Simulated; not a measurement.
## CH$_{5}$SSi (charge +1): geometry relaxation

System: CH$_{5}$SSi, charge +1.
Method: RHF/def2-TZVP.

It belongs to a series of runs on one base structure; here: end point A relaxed.

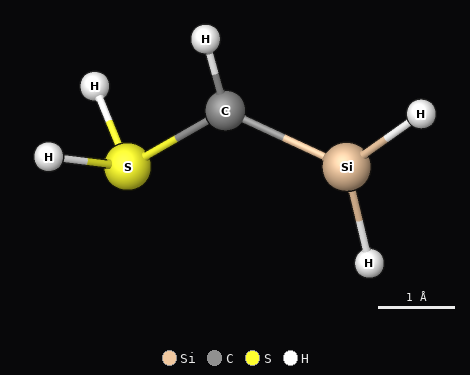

The starting structure (ball-and-stick view, seen at a tilt). Bond lengths as drawn: C–H 1.08 Å, C–S 1.76 Å, C–Si 1.79 Å, H–S 1.36 Å and H–Si 1.45 Å.

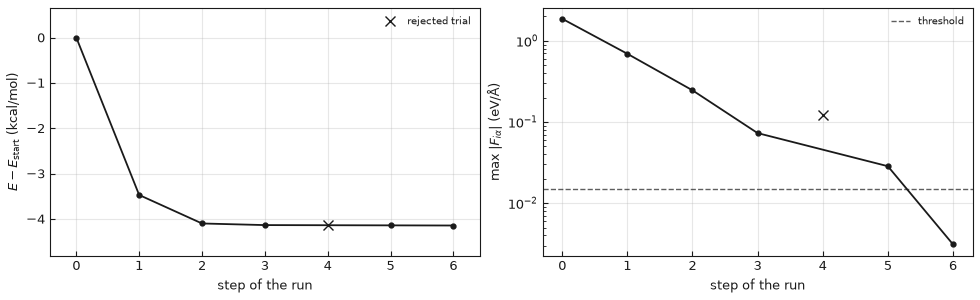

Progress of the relaxation, step by step (the first geometry is step 0 here and step 1 in the log).

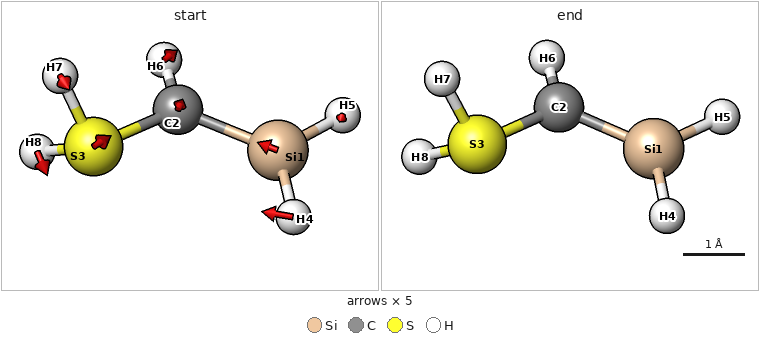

Before (left) and after (right) the relaxation, at one scale (ball-and-stick view, seen at a tilt). The red arrows give the displacements, magnified 5 times. Over 6 geometry steps the energy falls by 4.15 kcal/mol. Largest force component: 1.9 eV/Å at the start, 0.0031 eV/Å at the end. The line search rejected the trial step at point 4 (counted from 0) and went back. The largest move after the best rigid fit is that of H4, 0.11 Å. By element the largest moves are H 0.11 Å, S 0.08 Å, Si 0.08 Å, C 0.05 Å. Among the contacts that change: Si1–C2 1.787 → 1.712 Å, C2–S3 1.762 → 1.722 Å, S3–H7 1.363 → 1.336 Å, Si1–H4 1.451 → 1.458 Å. Among the angles that change: C2–S3–H7 101.0° → 105.1°, H7–S3–H8 91.1° → 95.1°, Si1–C2–S3 123.2° → 120.8°. (Atoms are counted from 1 in the order of the input.)

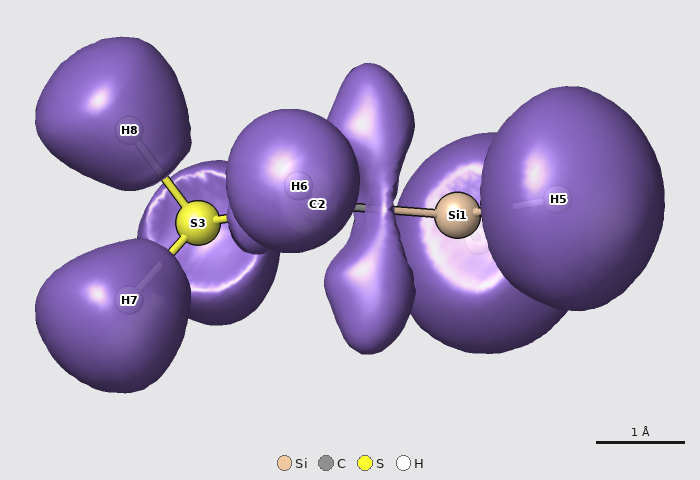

Isosurface of the electron localisation function at 0.85 (purple), seen from the side. Only the valence region is drawn (cores and ρ < 0.01 e/Å³ removed). Values along some short contacts: C–Si (1.71 Å): the ELF peaks at about 0.95 between the atoms (localised, shared-pair bonding). C–S (1.72 Å): the ELF peaks at about 0.95 between the atoms, which marks a shared electron pair.

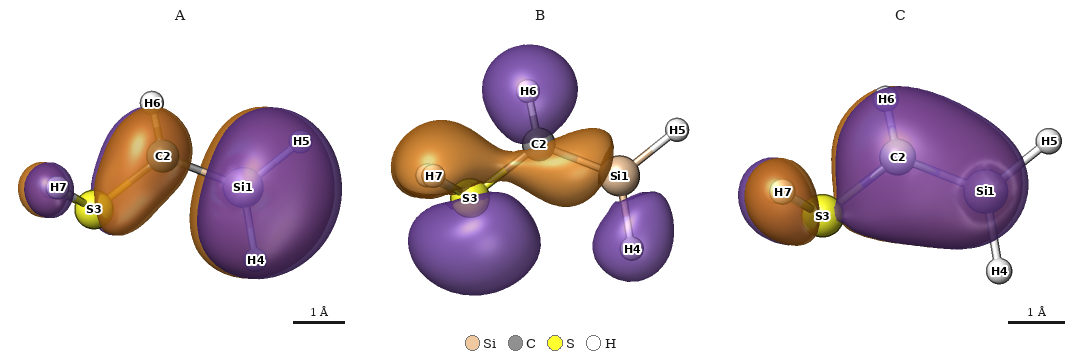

Three frontier orbitals at ±0.08 Å⁻³ᐟ² (orange and purple are the two phases). B is the HOMO−1 (−18.13 eV). By Hirshfeld shares it lies mainly on S3 (55 %), C2 (20 %) and H6 (10 %). C is the HOMO (−14.80 eV). It lies mainly on C2 (50 %), Si1 (30 %) and S3 (10 %). A is the LUMO (−3.45 eV). It lies mainly on Si1 (65 %) and C2 (10 %). The HOMO–LUMO gap is 11.35 eV between the orbital energies.

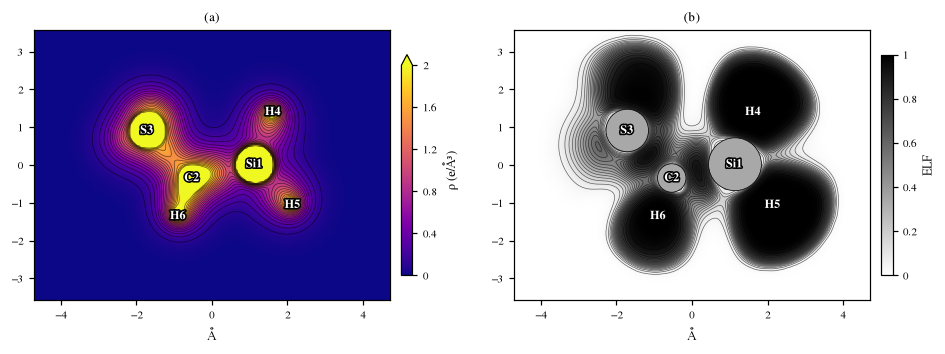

(a) total electron density; (b) ELF on the plane of atoms Si1, C2 and S3. Grey discs, where drawn, cover atomic cores. Atoms in the plane: Si, C, S and H. C–Si (1.71 Å): ρ is about 1.2 e/Å³ halfway; the ELF peaks at about 0.95 between the atoms, which marks localised, shared-pair bonding. C–S (1.72 Å): ρ is about 1.5 e/Å³ halfway; the ELF peaks at about 0.95 between the atoms (localised, shared-pair bonding).

These pictures come from the run below.

Input
```yaml
crystal:
  periodic: [false, false, false]
  atoms:
    - { symbol: Si, position_ang: [-0.86644, 0.98272, -0.98902] }
    - { symbol: C, position_ang: [0.12021, 0.24491, 0.30488] }
    - { symbol: S, position_ang: [0.57159, -1.45818, 0.32342] }
    - { symbol: H, position_ang: [-1.34332, 0.18287, -2.10205] }
    - { symbol: H, position_ang: [-1.17833, 2.39292, -0.89983] }
    - { symbol: H, position_ang: [0.49446, 0.80834, 1.14575] }
    - { symbol: H, position_ang: [1.90411, -1.37187, 0.59871] }
    - { symbol: H, position_ang: [0.29772, -1.78171, 1.61814] }
total_charge: 1
basis:
  gaussian: { orbitals: def2-TZVP }
hamiltonian:
  xc: hf
relax:
  f_tol: 0.015
  max_steps: 40
output:
  orbitals: {}
```

Launch command:
```bash
dft run input.yaml --threads 2 --pin off --max-ram 3072MiB --backend cpu --events-out ev --progress --plain --runs-dir out
```

The program's output
```
The last accepted step is kept in [file] (removed where the run ends without a failure and the disk answers)
Engine: dft, x86_64-unknown-linux-gnu
Functional definition: HF
  exchange = exact_x
  correlation = 0
1083 factors; their error is unknown
mean field evaluation 1: about -19776.3792 eV, gradient 4.1e1 eV
mean field evaluation 2: about -19779.1673 eV, gradient 2.6e1 eV
mean field evaluation 4: about -19781.0675 eV, gradient 8.7e-1 eV
mean field evaluation 8: about -19781.3357 eV, gradient 4.3e-1 eV
mean field -19781.33586169 eV, -726.9506846459 hartree, gradient 1.1e-5 eV, S^2 0.000000; 0 other end points of the search recorded, 0 dependent functions left out
the calculation of the forces begins
reference -19781.33586169 eV, -726.9506846459 hartree; 20, 20 occupied and 115, 115 virtual orbitals, 1083 factors
relax step   1: F+E_penalty+E_count = -19781.33586169 eV  Δ(F+E_penalty+E_count) = +0.000e0 eV  max|allowed force component| = 1.871e0 eV/Å  Δτ_max = 0.0000 Å  (33 SCF iters, accepted)
these checks for a lower state are left out or cut short: starts, cluster_reference, orbital_swaps, neighbouring_geometries, increment
1083 factors; their error is unknown
mean field evaluation 16: about -19781.2221 eV, gradient 5.7e-2 eV
mean field -19781.48646602 eV, -726.9562192531 hartree, gradient 2.7e-5 eV, S^2 0.000000; 0 other end points of the search recorded, 0 dependent functions left out
the calculation of the forces begins
reference -19781.48646602 eV, -726.9562192531 hartree; 20, 20 occupied and 115, 115 virtual orbitals, 1083 factors
relax step   2: F+E_penalty+E_count = -19781.48646602 eV  Δ(F+E_penalty+E_count) = -1.506e-1 eV  max|allowed force component| = 6.929e-1 eV/Å  Δτ_max = 0.0743 Å  (30 SCF iters, accepted)
these checks for a lower state are left out or cut short: starts, cluster_reference, orbital_swaps, neighbouring_geometries, increment
1083 factors; their error is unknown
mean field -19781.51372576 eV, -726.9572210300 hartree, gradient 1.4e-5 eV, S^2 0.000000; 0 other end points of the search recorded, 0 dependent functions left out
the calculation of the forces begins
reference -19781.51372576 eV, -726.9572210300 hartree; 20, 20 occupied and 115, 115 virtual orbitals, 1083 factors
relax step   3: F+E_penalty+E_count = -19781.51372576 eV  Δ(F+E_penalty+E_count) = -2.726e-2 eV  max|allowed force component| = 2.457e-1 eV/Å  Δτ_max = 0.0366 Å  (29 SCF iters, accepted)
these checks for a lower state are left out or cut short: starts, cluster_reference, orbital_swaps, neighbouring_geometries, increment
1083 factors; their error is unknown
mean field evaluation 32: about -19781.5153 eV, gradient 1.4e-5 eV
mean field -19781.51527372 eV, -726.9572779164 hartree, gradient 1.4e-5 eV, S^2 0.000000; 0 other end points of the search recorded, 0 dependent functions left out
the calculation of the forces begins
reference -19781.51527372 eV, -726.9572779164 hartree; 20, 20 occupied and 115, 115 virtual orbitals, 1083 factors
relax step   4: F+E_penalty+E_count = -19781.51527372 eV  Δ(F+E_penalty+E_count) = -1.548e-3 eV  max|allowed force component| = 7.296e-2 eV/Å  Δτ_max = 0.0091 Å  (32 SCF iters, accepted)
these checks for a lower state are left out or cut short: starts, cluster_reference, orbital_swaps, neighbouring_geometries, increment
1083 factors; their error is unknown
mean field -19781.51471564 eV, -726.9572574076 hartree, gradient 1.4e-5 eV, S^2 0.000000; 0 other end points of the search recorded, 0 dependent functions left out
the calculation of the forces begins
reference -19781.51471564 eV, -726.9572574076 hartree; 20, 20 occupied and 115, 115 virtual orbitals, 1083 factors
relax step   5: F+E_penalty+E_count = -19781.51471564 eV  Δ(F+E_penalty+E_count) = +5.581e-4 eV  max|allowed force component| = 1.235e-1 eV/Å  Δτ_max = 0.0200 Å  (31 SCF iters, rejected (line search))
these checks for a lower state are left out or cut short: starts, cluster_reference, orbital_swaps, neighbouring_geometries, increment
1083 factors; their error is unknown
mean field -19781.51554121 eV, -726.9572877467 hartree, gradient 1.4e-5 eV, S^2 0.000000; 0 other end points of the search recorded, 0 dependent functions left out
the calculation of the forces begins
reference -19781.51554121 eV, -726.9572877467 hartree; 20, 20 occupied and 115, 115 virtual orbitals, 1083 factors
relax step   6: F+E_penalty+E_count = -19781.51554121 eV  Δ(F+E_penalty+E_count) = -2.675e-4 eV  max|allowed force component| = 2.851e-2 eV/Å  Δτ_max = 0.0097 Å  (31 SCF iters, accepted)
these checks for a lower state are left out or cut short: starts, cluster_reference, orbital_swaps, neighbouring_geometries, increment
1083 factors; their error is unknown
mean field -19781.51568100 eV, -726.9572928839 hartree, gradient 1.4e-5 eV, S^2 0.000000; 0 other end points of the search recorded, 0 dependent functions left out
the calculation of the forces begins
reference -19781.51568100 eV, -726.9572928839 hartree; 20, 20 occupied and 115, 115 virtual orbitals, 1083 factors
relax step   7: F+E_penalty+E_count = -19781.51568100 eV  Δ(F+E_penalty+E_count) = -1.398e-4 eV  max|allowed force component| = 3.106e-3 eV/Å  Δτ_max = 0.0055 Å  (32 SCF iters, accepted)
1083 factors; their error is unknown
mean field evaluation 64: about -19781.5155 eV, gradient 4.3e-1 eV
mean field -19781.51568100 eV, -726.9572928839 hartree, gradient 1.4e-5 eV, S^2 0.000000; 1 other end points of the search recorded, 0 dependent functions left out
the calculation of the forces begins
reference -19781.51568100 eV, -726.9572928839 hartree; 20, 20 occupied and 115, 115 virtual orbitals, 1083 factors
Total energy: -19781.51568100 eV, -726.9572928839 hartree
Atom 0 at    -0.825089     0.950193    -0.933035 Å, force     0.001523     0.000016     0.003106 eV/Å
Atom 1 at     0.127699     0.290234     0.326838 Å, force     0.000480     0.002496     0.001714 eV/Å
Atom 2 at     0.559574    -1.377000     0.326764 Å, force     0.000015     0.000662    -0.000041 eV/Å
Atom 3 at    -1.290964     0.113863    -2.033285 Å, force    -0.001048    -0.000767    -0.001993 eV/Å
Atom 4 at    -1.181777     2.361655    -0.917886 Å, force    -0.000440     0.000117    -0.001220 eV/Å
Atom 5 at     0.488086     0.874954     1.151758 Å, force    -0.000610    -0.001601    -0.001294 eV/Å
Atom 6 at     1.879240    -1.395037     0.531983 Å, force    -0.000439    -0.000601     0.000119 eV/Å
Atom 7 at     0.243231    -1.818862     1.546864 Å, force     0.000520    -0.000321    -0.000392 eV/Å
Dipole moment:     0.103179    -0.117283     0.117350 e Å
```

Trajectory as extended XYZ (Å, eV, eV/Å), 7 frames, from step=1 to step=7
```
8
Properties=species:S:1:pos:R:3:forces:R:3 step=1 energy=-19781.33586
Si   -0.8664    0.9827   -0.9890    1.4547  -1.1986   1.8710
C     0.1202    0.2449    0.3049   -1.0694   0.3767  -1.5857
S     0.5716   -1.4582    0.3234    0.5558   1.0827   1.2828
H    -1.3433    0.1829   -2.1021   -0.0634  -0.0403  -0.1170
H    -1.1783    2.3929   -0.8998   -0.0656   0.1662  -0.0415
H     0.4945    0.8083    1.1458   -0.1193  -0.0673  -0.2226
H     1.9041   -1.3719    0.5987   -0.6139  -0.2225  -0.4288
H     0.2977   -1.7817    1.6181   -0.0790  -0.0969  -0.7583
8
Properties=species:S:1:pos:R:3:forces:R:3 step=2 energy=-19781.48647
Si   -0.8439    0.9576   -0.9590    0.5318  -0.3558   0.6929
C     0.1205    0.2825    0.3154   -0.2263  -0.2222  -0.4542
S     0.5764   -1.4034    0.3469    0.0162   0.4106   0.2231
H    -1.3186    0.1466   -2.0712   -0.0122  -0.0285  -0.0242
H    -1.1739    2.3722   -0.9027   -0.0400   0.0375  -0.0429
H     0.4810    0.8648    1.1432   -0.0403   0.0274  -0.0597
H     1.9130   -1.3957    0.5401   -0.4323  -0.0151   0.0407
H     0.2454   -1.8245    1.5872    0.2032   0.1460  -0.3756
8
Properties=species:S:1:pos:R:3:forces:R:3 step=3 energy=-19781.51373
Si   -0.8255    0.9451   -0.9384   -0.1229   0.1459  -0.1133
C     0.1205    0.2861    0.3183    0.1644  -0.2457   0.1415
S     0.5622   -1.3841    0.3305    0.0111   0.0833   0.0717
H    -1.3012    0.1255   -2.0469    0.0099  -0.0145   0.0053
H    -1.1708    2.3598   -0.9020   -0.0113  -0.0144  -0.0320
H     0.4820    0.8710    1.1418   -0.0052   0.0303   0.0116
H     1.8835   -1.3894    0.5384   -0.0536  -0.0027  -0.0170
H     0.2492   -1.8140    1.5583    0.0075   0.0178  -0.0678
8
Properties=species:S:1:pos:R:3:forces:R:3 step=4 energy=-19781.51527
Si   -0.8277    0.9473   -0.9355   -0.0154   0.0507  -0.0344
C     0.1264    0.2861    0.3202    0.0366  -0.0730   0.0546
S     0.5631   -1.3814    0.3300   -0.0159   0.0288  -0.0109
H    -1.2986    0.1227   -2.0425    0.0029  -0.0107   0.0074
H    -1.1757    2.3611   -0.9095   -0.0098  -0.0080  -0.0089
H     0.4843    0.8703    1.1464   -0.0008   0.0214  -0.0037
H     1.8824   -1.3919    0.5377   -0.0014  -0.0043   0.0006
H     0.2458   -1.8141    1.5532    0.0038  -0.0049  -0.0047
8
Properties=species:S:1:pos:R:3:forces:R:3 step=5 energy=-19781.51472 accepted=F
Si   -0.8228    0.9477   -0.9303    0.0160  -0.0095   0.0211
C     0.1308    0.2947    0.3338   -0.0702  -0.0257  -0.1235
S     0.5574   -1.3750    0.3241    0.0252   0.0650   0.0676
H    -1.2882    0.1111   -2.0301    0.0033  -0.0183  -0.0019
H    -1.1819    2.3564   -0.9205   -0.0114   0.0474   0.0015
H     0.4860    0.8879    1.1541    0.0406  -0.0507   0.0442
H     1.8778   -1.3994    0.5267   -0.0103  -0.0063   0.0008
H     0.2410   -1.8234    1.5422    0.0068  -0.0020  -0.0098
8
Properties=species:S:1:pos:R:3:forces:R:3 step=6 energy=-19781.51554
Si   -0.8225    0.9509   -0.9362   -0.0207  -0.0185   0.0285
C     0.1265    0.2878    0.3254    0.0052   0.0210  -0.0102
S     0.5608   -1.3784    0.3285   -0.0050  -0.0048  -0.0164
H    -1.2948    0.1169   -2.0357    0.0106   0.0020  -0.0036
H    -1.1819    2.3616   -0.9146    0.0098   0.0012  -0.0080
H     0.4874    0.8741    1.1490   -0.0022   0.0006   0.0026
H     1.8801   -1.3941    0.5349    0.0054  -0.0011   0.0007
H     0.2443   -1.8187    1.5488   -0.0032  -0.0003   0.0065
8
Properties=species:S:1:pos:R:3:forces:R:3 step=7 energy=-19781.51568
Si   -0.8251    0.9502   -0.9330    0.0015   0.0000   0.0031
C     0.1277    0.2902    0.3268    0.0005   0.0025   0.0017
S     0.5596   -1.3770    0.3268    0.0000   0.0007   0.0000
H    -1.2910    0.1139   -2.0333   -0.0010  -0.0008  -0.0020
H    -1.1818    2.3617   -0.9179   -0.0004   0.0001  -0.0012
H     0.4881    0.8750    1.1518   -0.0006  -0.0016  -0.0013
H     1.8792   -1.3950    0.5320   -0.0004  -0.0006   0.0001
H     0.2432   -1.8189    1.5469    0.0005  -0.0003  -0.0004
```

Results in brief

```csv
quantity,value
outcome,converged
total energy,−19781.5157 eV
mean-field energy,−19781.5157 eV
largest force (length of the vector) at the end,0.003 eV/Å
hardware,"2 threads of Intel Xeon (Sapphire Rapids), 16 GiB of memory available, shared host"
wall time,12 s (CPU time 21 s)
peak memory,0.3 GiB
```
